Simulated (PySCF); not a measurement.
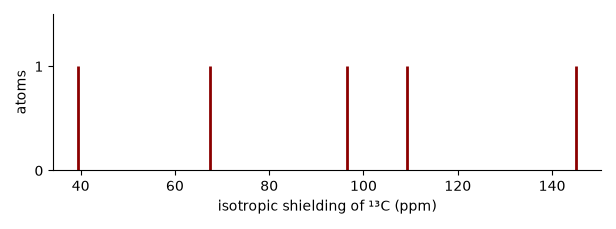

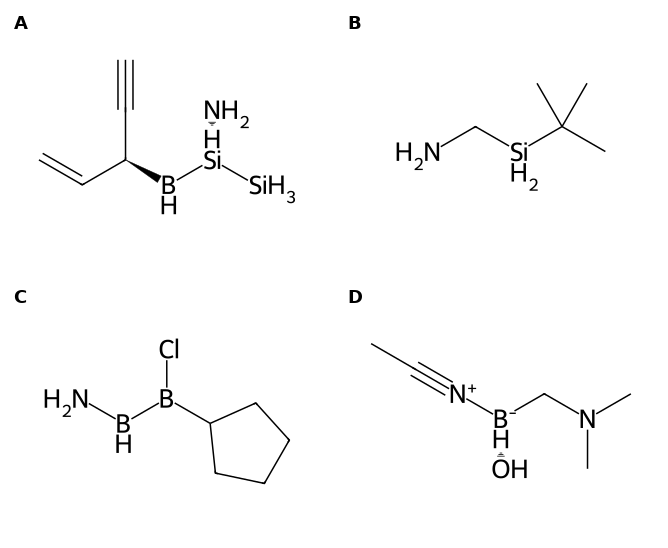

The sticks are computed shieldings of one of the molecules, for one fixed geometry (GFN2-xTB) with near-equal lines merged to their mean. Low shielding means a high chemical shift. Method: GIAO PBE0/pcSseg-1 NMR shielding, non-relativistic, gas phase (PySCF 2.14.0).

**Match the spectrum to a structure.**

A, `C#C[C@@H](B[Si@H](N)[SiH3])C=C`. Its 5 C atoms give lines at 39.5, 67.4, 96.4, 109.2, 145.1 ppm.

The geometry is semi-empirical. Around B, Si such bond lengths and angles can be off by a tenth of an ångström or more and by several degrees, and values that hang on the shape move with them.

Run times: 4 timed runs behind this (PBE0/pcSseg-1 NMR shielding; inputs of 21 to 22 atoms) took 62 s to 1.8 min of wall time each, on one thread of Arm Neoverse N1. The hosts were shared with other jobs, which can slow a run.
